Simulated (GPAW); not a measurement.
# Screening of a field by 1T-BiSCl monolayer, part 2 of 2

How does 1T-BiSCl monolayer screen a perpendicular field?

GPAW 26.7.0; GPAW, PAW setups; layer in a repeated cell with vacuum, relaxation of atoms and in-plane cell (the session's first sound run).

So far, dipole along the normal (e·Å): step 2 (relaxation) 0.0300; step 3 (the slab's potential) 0.0226; step 4 (In a field) -0.0507.

## Step 5: In a field

Level of this step: GPAW, PAW setups; slab in vacuum (GPAW).

The input, run.py:

```python
import json
import numpy as np
from ase import Atoms
from gpaw import GPAW, PW
from gpaw.external import ConstantElectricField

slab = Atoms(
    ['Cl', 'Bi', 'S'],
    positions=[
        [2.03160, 1.17294, 8.00000],
        [-0.00000, 0.00000, 9.76086],
        [-0.00000, 2.34588, 11.18582]],
    cell=[[4.06319, -0.0, 0.0], [-2.0316, 3.51882, 0.0], [0.0, 0.0, 19.1858]],
    pbc=[True, True, False])

slab.calc = GPAW(mode=PW(400), xc='PBE', kpts={'size': (9, 9, 1), 'gamma': True},
                 occupations={'name': 'fermi-dirac', 'width': 0.05}, nbands='160%',
                 convergence={'density': 1e-05}, maxiter=200,
                 poissonsolver={'dipolelayer': 'xy'},
                 external=ConstantElectricField(-0.1, [0, 0, 1]),
                 symmetry={'tolerance': 1e-3}, txt='slab.txt')
result = {}
energy = slab.get_potential_energy()
fermi = slab.calc.get_fermi_level()
v = slab.calc.get_electrostatic_potential().mean((0, 1)) - fermi
n = slab.calc.get_pseudo_density().mean((0, 1))
L = slab.cell[2, 2]
z = np.arange(len(v)) * L / len(v)
low, high = slab.positions[:, 2].min(), slab.positions[:, 2].max()
below, above = np.interp([low - 5.8, high + 5.8], z, v)
slopes = [np.interp(x, z, np.gradient(v, z)) for x in (low - 5.8, high + 5.8)]
eps = np.array([[slab.calc.get_eigenvalues(k, s) for k in range(len(slab.calc.get_ibz_k_points()))]
                for s in range(slab.calc.get_number_of_spins())]) - fermi
top, bottom = eps[eps < 0].max(), eps[eps > 0].min()
dipole = slab.get_dipole_moment()[2]
print(f'energy {energy:.4f} eV, Fermi level {fermi:.4f} eV, dipole {dipole:.5f} e A')
print(f'potential 5.8 A off the faces, from the Fermi level: lower {below:.4f} eV, upper {above:.4f} eV')
print(f'slope of the potential there: lower {slopes[0]:.5f}, upper {slopes[1]:.5f} eV/A')
print(f'nearest levels on the mesh: {top:.4f} and {bottom:.4f} eV')
print('magnetic moment', round(slab.get_magnetic_moment(), 3))
result.update(energy=energy, fermi=fermi, dipole=dipole, below=below, above=above, slopes=slopes, edges=[top, bottom],
              z=z.tolist(), v=v.tolist(), n=n.tolist(), positions=slab.positions.tolist(),
              forces=slab.get_forces(apply_constraint=False).tolist(), moments=slab.get_magnetic_moments().tolist())
json.dump(result, open('result.json', 'w'))
```

On the command line:

```console
$ OMP_NUM_THREADS=1 OPENBLAS_NUM_THREADS=1 python run.py
```

The log of the run:

```text
energy -12.4263 eV, Fermi level -2.8596 eV, dipole -0.01403 e A
potential 5.8 A off the faces, from the Fermi level: lower 5.8392 eV, upper 6.0167 eV
slope of the potential there: lower -0.00002, upper 0.00003 eV/A
nearest levels on the mesh: -0.9522 and 0.8390 eV
magnetic moment 0.0
```

Wall time 54 s (1 thread of Intel Xeon Platinum 8223CL at 3.00GHz (Skylake/Cascade Lake), shared host); peak memory 0.32 GiB.

Numbers from this step:

- dipole along the normal: -0.01403 e·Å
- levels nearest the Fermi level on the mesh: -0.9522, 0.8390 eV from the Fermi level
- potential below the slab, the applied field's own ramp left out: 5.839 eV from the Fermi level
- potential above the slab, the applied field's own ramp left out: 6.017 eV from the Fermi level

The electrostatic potential energy of an electron (without an applied field's), less the Fermi level, planar mean by z:

```
z (Å)  electrostatic potential energy of an electron (without an applied field's), less the Fermi level, planar mean (eV)
    0                                                                                                                5.93
    1                                                                                                                5.84
    2                                                                                                                5.84
    3                                                                                                                5.84
    4                                                                                                                5.84
    5                                                                                                                5.84
    6                                                                                                                5.80
    7                                                                                                                4.74
    8                                                                                                               -9.48
    9                                                                                                               -2.95
   10                                                                                                               -13.3
   11                                                                                                               -9.12
   12                                                                                                                3.33
   13                                                                                                                5.89
   14                                                                                                                6.01
   15                                                                                                                6.02
   16                                                                                                                6.02
   17                                                                                                                6.02
   18                                                                                                                6.02
   19                                                                                                                5.97
```

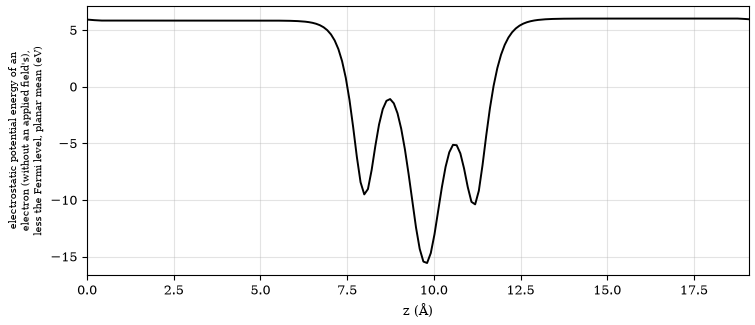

Electrostatic potential energy of an electron (without an applied field's), less the Fermi level, planar mean against z.

The dipole is now -0.0140 e Å, against 0.023 in the run without a field.

## Step 6: In a field

Changes to run.py since step 5:

```diff
@@ -19,3 +19,3 @@
                  poissonsolver={'dipolelayer': 'xy'},
-                 external=ConstantElectricField(-0.1, [0, 0, 1]),
+                 external=ConstantElectricField(-0.05, [0, 0, 1]),
                  symmetry={'tolerance': 1e-3}, txt='slab.txt')
```

The log of the run:

```text
energy -12.4261 eV, Fermi level -2.8509 eV, dipole 0.00427 e A
potential 5.8 A off the faces, from the Fermi level: lower 5.9448 eV, upper 5.8907 eV
slope of the potential there: lower -0.00002, upper 0.00003 eV/A
nearest levels on the mesh: -0.9520 and 0.8345 eV
magnetic moment 0.0
```

Elapsed: 51 s, on 1 thread; peak memory 0.32 GiB.

## Step 7: In a field

Changes to run.py since step 6:

```diff
@@ -19,3 +19,3 @@
                  poissonsolver={'dipolelayer': 'xy'},
-                 external=ConstantElectricField(-0.05, [0, 0, 1]),
+                 external=ConstantElectricField(0.05, [0, 0, 1]),
                  symmetry={'tolerance': 1e-3}, txt='slab.txt')
```

The log of the run:

```text
energy -12.4283 eV, Fermi level -2.8415 eV, dipole 0.04085 e A
potential 5.8 A off the faces, from the Fermi level: lower 6.1642 eV, upper 5.6472 eV
slope of the potential there: lower -0.00002, upper 0.00002 eV/A
nearest levels on the mesh: -0.9441 and 0.8329 eV
magnetic moment 0.0
```

It took 55 s on 1 thread; peak memory 0.32 GiB.

Electrostatic potential energy of an electron (without an applied field's), less the Fermi level, planar mean against z:

```
z (Å)  electrostatic potential energy of an electron (without an applied field's), less the Fermi level, planar mean (eV)
    0                                                                                                                5.91
    2                                                                                                                6.16
    4                                                                                                                6.16
    6                                                                                                                6.12
    8                                                                                                               -9.27
   10                                                                                                               -13.4
   12                                                                                                                3.01
   14                                                                                                                5.64
   16                                                                                                                5.65
   18                                                                                                                5.65
```

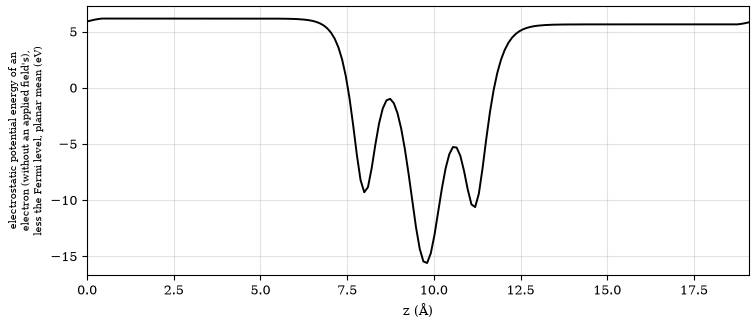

Electrostatic potential energy of an electron (without an applied field's), less the Fermi level, planar mean, plotted against z.

## Step 8: Field on

Changes to run.py since step 7:

```diff
@@ -19,3 +19,3 @@
                  poissonsolver={'dipolelayer': 'xy'},
-                 external=ConstantElectricField(0.05, [0, 0, 1]),
+                 external=ConstantElectricField(0.1, [0, 0, 1]),
                  symmetry={'tolerance': 1e-3}, txt='slab.txt')
```

The log of the run:

```text
energy -12.4308 eV, Fermi level -2.8355 eV, dipole 0.05912 e A
potential 5.8 A off the faces, from the Fermi level: lower 6.2726 eV, upper 5.5243 eV
slope of the potential there: lower -0.00003, upper 0.00002 eV/A
nearest levels on the mesh: -0.9417 and 0.8305 eV
magnetic moment 0.0
```

The job ended after 50 s (1 thread; peak memory 0.32 GiB).

The dipole is now 0.0591 e Å, against 0.023 in the run without a field.

## Step 9: Field on

Changes to run.py since step 8:

```diff
@@ -19,3 +19,3 @@
                  poissonsolver={'dipolelayer': 'xy'},
-                 external=ConstantElectricField(0.1, [0, 0, 1]),
+                 external=ConstantElectricField(0.2, [0, 0, 1]),
                  symmetry={'tolerance': 1e-3}, txt='slab.txt')
```

The log of the run:

```text
energy -12.4386 eV, Fermi level -2.8236 eV, dipole 0.09566 e A
potential 5.8 A off the faces, from the Fermi level: lower 6.4895 eV, upper 5.2789 eV
slope of the potential there: lower -0.00003, upper 0.00002 eV/A
nearest levels on the mesh: -0.9373 and 0.8252 eV
magnetic moment 0.0
```

Wall time 50 s (1 thread); peak memory 0.32 GiB.

Table of electrostatic potential energy of an electron (without an applied field's), less the Fermi level, planar mean by z:

```
z (Å)  electrostatic potential energy of an electron (without an applied field's), less the Fermi level, planar mean (eV)
    0                                                                                                                5.88
    1                                                                                                                6.49
    2                                                                                                                6.49
    3                                                                                                                6.49
    4                                                                                                                6.49
    5                                                                                                                6.49
    6                                                                                                                6.45
    7                                                                                                                5.33
    8                                                                                                               -9.07
    9                                                                                                               -2.79
   10                                                                                                               -13.4
   11                                                                                                               -9.53
   12                                                                                                                2.69
   13                                                                                                                5.17
   14                                                                                                                5.27
   15                                                                                                                5.28
   16                                                                                                                5.28
   17                                                                                                                5.28
   18                                                                                                                5.28
   19                                                                                                                5.57
```

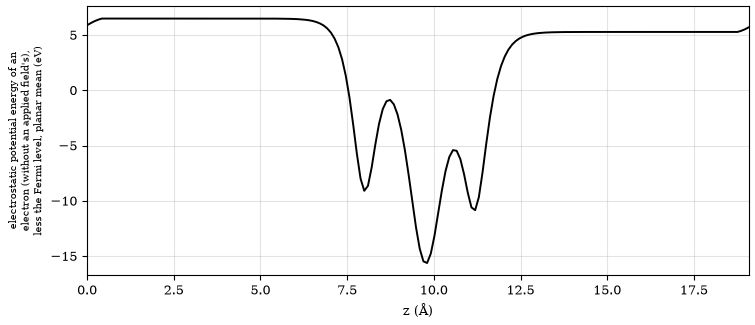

Electrostatic potential energy of an electron (without an applied field's), less the Fermi level, planar mean, plotted against z.

The dipole is now 0.0957 e Å, against 0.023 in the run without a field.

## Step 10: Field on

Changes to run.py since step 9:

```diff
@@ -19,3 +19,3 @@
                  poissonsolver={'dipolelayer': 'xy'},
-                 external=ConstantElectricField(0.2, [0, 0, 1]),
+                 external=ConstantElectricField(0.3, [0, 0, 1]),
                  symmetry={'tolerance': 1e-3}, txt='slab.txt')
```

The log of the run:

```text
energy -12.4499 eV, Fermi level -2.8124 eV, dipole 0.13217 e A
potential 5.8 A off the faces, from the Fermi level: lower 6.7074 eV, upper 5.0346 eV
slope of the potential there: lower -0.00003, upper 0.00002 eV/A
nearest levels on the mesh: -0.9326 and 0.8199 eV
magnetic moment 0.0
```

It took 52 s on 1 thread; peak memory 0.32 GiB.

Electrostatic potential energy of an electron (without an applied field's), less the Fermi level, planar mean against z:

```
z (Å)  electrostatic potential energy of an electron (without an applied field's), less the Fermi level, planar mean (eV)
    0                                                                                                                5.87
    1                                                                                                                6.71
    2                                                                                                                6.71
    3                                                                                                                6.71
    4                                                                                                                6.71
    5                                                                                                                6.71
    6                                                                                                                6.66
    7                                                                                                                5.53
    8                                                                                                               -8.93
    9                                                                                                               -2.74
   10                                                                                                               -13.5
   11                                                                                                               -9.66
   12                                                                                                                2.48
   13                                                                                                                4.93
   14                                                                                                                5.03
   15                                                                                                                5.03
   16                                                                                                                5.03
   17                                                                                                                5.03
   18                                                                                                                5.03
   19                                                                                                                5.43
```

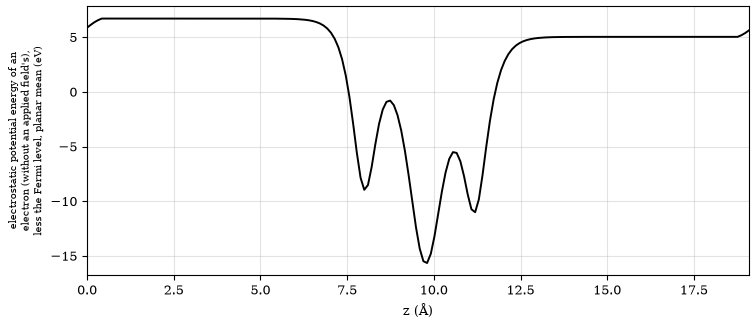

Electrostatic potential energy of an electron (without an applied field's), less the Fermi level, planar mean against z.

The dipole is now 0.132 e Å, against 0.023 in the run without a field.

## Step 11: The series

The members are put on one axis.

This step: induced dipole against applied field (GPAW 26.7.0).

Table of dipole along the normal by field:

```
field (V/Å)  dipole along the normal (e·Å)
     -0.200                        -0.0507
     -0.100                        -0.0140
     -0.050                        0.00427
      0.000                         0.0226
      0.050                         0.0408
      0.100                         0.0591
      0.200                         0.0957
      0.300                          0.132
```

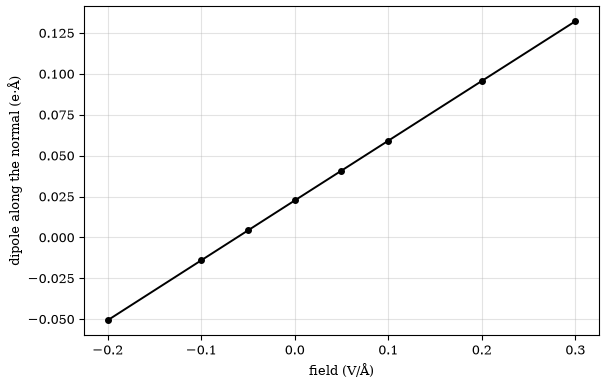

Dipole along the normal against field.

## Step 12: A changed run

One more run, with changed settings.

This step: GPAW, PAW setups; slab in vacuum (GPAW 26.7.0).

Changes to run.py since step 10:

```diff
@@ -4,3 +4,2 @@
 from gpaw import GPAW, PW
-from gpaw.external import ConstantElectricField
 
@@ -13,3 +12,3 @@
     cell=[[4.06319, -0.0, 0.0], [-2.0316, 3.51882, 0.0], [0.0, 0.0, 19.1858]],
-    pbc=[True, True, False])
+    pbc=[True, True, True])
 
@@ -17,5 +16,4 @@
                  occupations={'name': 'fermi-dirac', 'width': 0.05}, nbands='160%',
-                 convergence={'density': 1e-05}, maxiter=200,
+                 convergence={'density': 1e-05}, maxiter=75,
                  poissonsolver={'dipolelayer': 'xy'},
-                 external=ConstantElectricField(0.3, [0, 0, 1]),
                  symmetry={'tolerance': 1e-3}, txt='slab.txt')
```

The log of the run:

```text
AssertionError
```

Elapsed: 1.5 s, on 1 thread; peak memory 0.14 GiB.

The input was rejected at the start.

The fault put into the input: a dipole layer in a cell that repeats along the normal (pbc_z = true).

## Step 13: What came out

```yaml
work_function_upper_and_lower_face_fermi_level_placed_in_the_gap_by_the_smearing: 5.771 and 6.057 eV
ionisation_energy_from_the_upper_face_highest_filled_level_on_the_mesh: 6.72 eV
electron_affinity_from_the_upper_face_lowest_empty_kohn_sham_level_on_the_mesh: 4.94 eV
dipole_along_the_normal: 0.0226 e Å
induced_dipole_per_field: 0.366 e Å per V/Å
out_of_plane_polarisability_per_area_alpha_eps_0_a: 4.63 Å
```

What this shows: The field induces 0.366 e Å per V/Å, a polarisable thickness α/(ε0 A) of 4.63 Å beside 3.19 Å between the outermost nuclei. A perfect conductor would give the distance between its two image planes; a dielectric of thickness t gives t(1 - 1/ε). The two faces differ by 0.29 eV, the step that the slab's dipole makes (e p/(ε0 A) gives 0.29 eV), so the dipole layer is needed. The levels nearest the Fermi level on the mesh lie 1.78 eV apart, so the slab is gapped there: the smearing puts the Fermi level inside the gap, and from either face the ionisation energy is the work function plus 0.95 eV. Both are Kohn-Sham levels on the mesh, and semilocal gaps are too small, so the affinity tends to come out too large and the ionisation energy too small. The induced dipole is linear in the field over this range. With elements this heavy, spin-orbit coupling can move band edges by tenths of an eV. The relaxation of atoms and cell ran in a fully periodic cell without the dipole layer, so the atoms of this polar layer felt a small spurious field. The layer's cell and atoms come from the relaxation; spin-orbit coupling and temperature are left out.

[Logs are printed without paths, hosts, clocks, repeated set-up lines and the standing remarks that a program may print on its own settings, such as how far it seeks lower states.]

[Hosts, paths, dates, database ids (printed as entryN), source tags and the programs' standing remarks are cut or masked in the printed files.]
